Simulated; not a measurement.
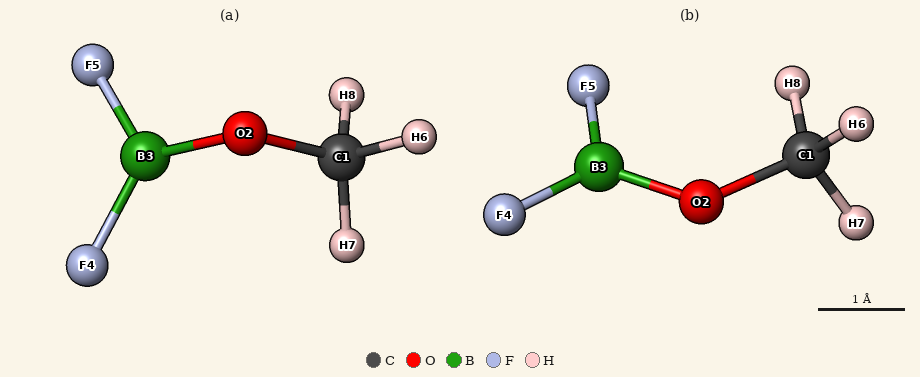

The structure of CH$_{3}$BF$_{2}$O (coarse preliminary run) before (left) and after (right) a relaxation, at one scale.

A ball-and-stick model, seen at a tilt.

The start comes from a force field.

Computed with RKS PBE-D4/def2-SVP.

Input file:
```yaml
crystal:
  periodic: [false, false, false]
  atoms:
    - {symbol: C, position_ang: [-0.784400, -0.088700, 0.653600]}
    - {symbol: O, position_ang: [-0.445500, 0.573400, -0.560600]}
    - {symbol: B, position_ang: [0.892500, 0.141100, -0.900400]}
    - {symbol: F, position_ang: [1.207400, -1.010900, -1.724300]}
    - {symbol: F, position_ang: [2.061100, 0.899400, -0.442000]}
    - {symbol: H, position_ang: [-1.863500, 0.302500, 0.885000]}
    - {symbol: H, position_ang: [-0.833200, -1.151700, 0.546200]}
    - {symbol: H, position_ang: [-0.142200, 0.277800, 1.486700]}
basis:
  gaussian: {orbitals: def2-SVP}
hamiltonian: {xc: pbe, dispersion: d4}
relax: {f_tol: 0.03, max_steps: 200}
```

**Describe what moved and what it gained.**

The largest move after the best rigid fit is that of F4, 0.95 Å. By element the largest moves are F 0.95 Å, O 0.88 Å, H 0.68 Å, B 0.15 Å, C 0.06 Å. Some distances before and after: B3–F5 1.467 → 1.340 Å, B3–F4 1.451 → 1.331 Å, O2–B3 1.447 → 1.350 Å, C1–H6 1.171 → 1.109 Å. Among the angles between lasting bonds that change: C1–O2–B3 106.3° → 122.3°, H7–C1–H8 115.4° → 109.0°, O2–B3–F4 124.8° → 119.0°. Among other motions, groups turn about O2–B3 by about 90°, C1–O2 by about 55°. The energy falls by 30.3 kcal/mol in 15 accepted moves (16 points after the start). Largest force component: 3.6 eV/Å at the start, 0.015 eV/Å at the end. The line search rejected the trial step at point 13 of the run, counted from 0. The run took roughly 50 core-seconds on a shared host.
